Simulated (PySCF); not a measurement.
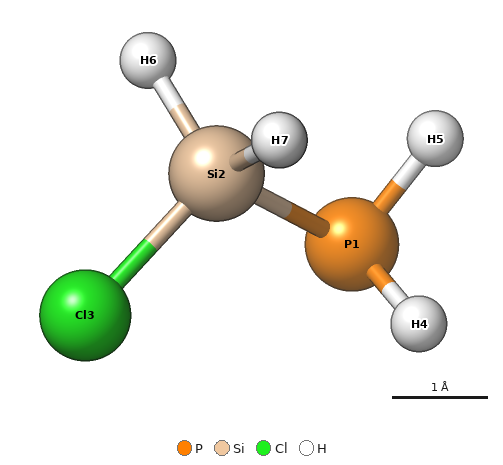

Fig. 1: The input geometry of the first run (ball-and-stick view, seen at a tilt; atoms are numbered from 1 in the order of the input). Bond lengths as drawn: Cl–Si 2.07 Å, H–P 1.43 Å, H–Si 1.49 Å and P–Si 2.26 Å.

## Two runs on SiPH4Cl

System: SiPH4Cl, SMILES P[SiH2]Cl.
Method of the first run: TDDFT wB97X-D/def2-SVPD, vertical, gas phase, core orbitals frozen in the response (PySCF 2.14.0).

The geometry comes from this level: PBE0-D3(BJ)/def2-SVP. Text and figures count atoms from 1; the logs count them from 0 in places.

Input, the first run:
```
{"job": {"kind": "uv", "xc": "wB97X-D", "basis": "def2-SVPD", "ip": true}, "charge": 0, "multiplicity": 1}
P     -0.143821    -1.289114    -1.810786
Si    -2.203127    -0.864354    -0.989599
Cl    -3.500842    -2.311877    -1.704339
H      0.076442    -2.372399    -0.904532
H      0.449065    -0.322324    -0.936045
H     -2.650655     0.466089    -1.490394
H     -2.275473    -0.887173     0.499270
```

The first line tells a small driver script what to run in PySCF; the rest is the geometry in Å.

Launched with:
```bash
OMP_NUM_THREADS=1 python <driver script> task.json out
```

Hardware: 1 CPU thread, shared host.

Output (the first run):
```
coarse grid: 7352 points
cycle   1  E = -1092.9980656598  dE = -8.017e-02  |g| = 2.735e-01  |ddm| = 2.634e+00
cycle   2  E = -1093.0138034061  dE = -1.574e-02  |g| = 2.047e-01  |ddm| = 7.408e-01
cycle   3  E = -1093.0265182088  dE = -1.271e-02  |g| = 1.613e-02  |ddm| = 3.129e-01
cycle   4  E = -1093.0266661799  dE = -1.480e-04  |g| = 4.652e-03  |ddm| = 6.272e-02
cycle   5  E = -1093.0266792335  dE = -1.305e-05  |g| = 1.299e-03  |ddm| = 1.561e-02
cycle   6  E = -1093.0266802558  dE = -1.022e-06  |g| = 3.559e-04  |ddm| = 3.957e-03
final grid: 57088 points
cycle   7  E = -1093.1556687490  dE = -4.405e-05  |g| = 3.683e-03  |ddm| = 5.345e-02
cycle   8  E = -1093.1556716440  dE = -2.895e-06  |g| = 1.998e-03  |ddm| = 1.028e-02
cycle   9  E = -1093.1556727537  dE = -1.110e-06  |g| = 2.706e-04  |ddm| = 3.422e-03
cycle  10  E = -1093.1556727938  dE = -4.018e-08  |g| = 7.654e-05  |ddm| = 7.788e-04
cycle  11  E = -1093.1556727967  dE = -2.878e-09  |g| = 2.433e-05  |ddm| = 1.966e-04
cycle  12  E = -1093.1556727971  dE = -3.997e-10  |g| = 5.785e-06  |ddm| = 7.680e-05
converged SCF energy = -1093.1556727971

Static polarisability (au): isotropic 69.033, principal 58.653 65.987 82.458

Singlet excitations
state   eV       nm        f      main configurations
  1   6.4613    191.9   0.00382   H->L 0.77, H->L+3 0.10
  2   6.9648    178.0   0.07447   H->L+1 0.61, H->L 0.13, H->L+3 0.11
  3   7.0561    175.7   0.02435   H->L+2 0.70, H->L+1 0.13, H->L+3 0.09
  4   7.2928    170.0   0.16468   H->L+3 0.58, H->L+2 0.18
  5   7.4303    166.9   0.02051   H-1->L 0.70, H-2->L 0.12, H-1->L+1 0.08
  6   7.7627    159.7   0.04563   H-2->L 0.64
  7   7.9438    156.1   0.01231   H-1->L+1 0.57, H->L+4 0.26
  8   8.1057    153.0   0.05552   H->L+4 0.43, H-1->L+1 0.15, H->L+5 0.12
  9   8.2916    149.5   0.16049   H-1->L+2 0.63, H-2->L+1 0.14
 10   8.3621    148.3   0.02766   H-2->L+1 0.60, H-1->L+2 0.12

Triplet excitations (Tamm-Dancoff, eV): 5.8075 5.9220 6.4401 6.8788
Vertical ionisation energy (delta-SCF) = 10.0903 eV
```

The input of the second run differs as follows (lines with − go, lines with + come):
```diff
-"xc": "wB97X-D"
+"xc": "LC-wPBE"
```

What does this change do to the results?

The total energies belong to different methods, so their difference says nothing on which is more stable or more accurate. The HOMO goes from −9.72 to −10.51 eV. The LUMO goes from 1.41 to 1.76 eV. The dipole moment goes from 1.78 to 1.86 D. The lowest excitation goes from 6.46 to 6.72 eV. The strongest computed line goes from 7.29 to 8.69 eV (the strongest in each run, whichever transition that is). The functional changes from wB97X-D to LC-wPBE. The number of SCF iterations is the same.

Output (the second run):
```
coarse grid: 7352 points
cycle   1  E = -1092.6395009179  dE = -9.415e-02  |g| = 2.991e-01  |ddm| = 2.660e+00
cycle   2  E = -1092.6648300031  dE = -2.533e-02  |g| = 1.819e-01  |ddm| = 6.971e-01
cycle   3  E = -1092.6747999628  dE = -9.970e-03  |g| = 2.160e-02  |ddm| = 2.901e-01
cycle   4  E = -1092.6750901780  dE = -2.902e-04  |g| = 5.269e-03  |ddm| = 8.153e-02
cycle   5  E = -1092.6751113332  dE = -2.116e-05  |g| = 1.283e-03  |ddm| = 2.053e-02
cycle   6  E = -1092.6751129290  dE = -1.596e-06  |g| = 3.762e-04  |ddm| = 4.895e-03
final grid: 57088 points
cycle   7  E = -1092.8399608970  dE = -1.524e-05  |g| = 1.716e-03  |ddm| = 4.733e-02
cycle   8  E = -1092.8399617106  dE = -8.136e-07  |g| = 6.216e-04  |ddm| = 3.775e-03
cycle   9  E = -1092.8399618205  dE = -1.099e-07  |g| = 1.334e-04  |ddm| = 1.672e-03
cycle  10  E = -1092.8399618452  dE = -2.471e-08  |g| = 3.900e-05  |ddm| = 5.024e-04
cycle  11  E = -1092.8399618464  dE = -1.217e-09  |g| = 9.281e-06  |ddm| = 1.224e-04
cycle  12  E = -1092.8399618465  dE = -8.890e-11  |g| = 2.424e-06  |ddm| = 3.937e-05
converged SCF energy = -1092.8399618465

Static polarisability (au): isotropic 67.599, principal 57.710 64.771 80.316

Singlet excitations
state   eV       nm        f      main configurations
  1   6.7165    184.6   0.00710   H->L+1 0.46, H->L+3 0.25, H->L 0.13
  2   7.2064    172.0   0.10458   H->L 0.63
  3   7.3919    167.7   0.01280   H->L+2 0.33, H->L+1 0.26, H->L+3 0.26
  4   7.5981    163.2   0.17356   H->L+2 0.46, H->L+3 0.31
  5   7.7510    160.0   0.01010   H-1->L+1 0.59, H-2->L+1 0.13, H-1->L 0.12
  6   8.1732    151.7   0.03558   H-2->L+1 0.47, H-1->L+1 0.12, H-2->L 0.12
  7   8.3166    149.1   0.01527   H->L+4 0.28, H-1->L 0.27, H-1->L+1 0.12
  8   8.4460    146.8   0.06883   H-1->L 0.23, H->L+4 0.22, H->L+6 0.14
  9   8.6914    142.7   0.22397   H-1->L+2 0.57, H-1->L+3 0.10
 10   8.8647    139.9   0.01332   H-2->L 0.30, H-2->L+2 0.18, H-2->L+1 0.13

Triplet excitations (Tamm-Dancoff, eV): 5.7319 5.8172 6.6127 7.0343
Vertical ionisation energy (delta-SCF) = 10.1536 eV
```

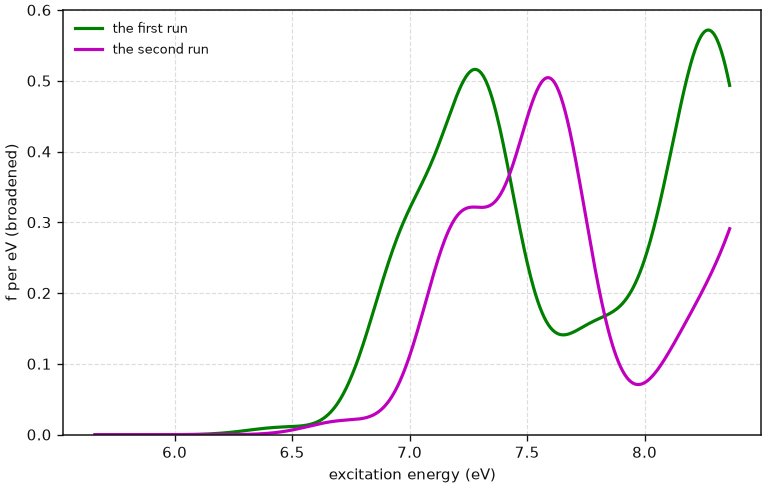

Fig. 2: Absorption of the two runs from their computed states, each broadened by a Gaussian of 0.35 eV full width; the range ends where the shorter list of states ends.

The two runs side by side:

| quantity | the first run | the second run |
| --- | --- | --- |
| outcome | converged | converged |
| total energy (hartree) | −1093.155673 | −1092.839962 |
| HOMO (eV) | −9.72 | −10.51 |
| LUMO (eV) | 1.41 | 1.76 |
| dipole moment (D) | 1.78 | 1.86 |
| lowest excitation (eV) | 6.46 | 6.72 |
| SCF iterations | 12 | 12 |
| strongest computed line (eV) | 7.29 | 8.69 |
| basis functions | 107 | 107 |
| wall time (shared host) | 18 s | 26 s |

Hardware for the timed runs behind this: one thread of Arm Neoverse V2. The machines were shared with other jobs.
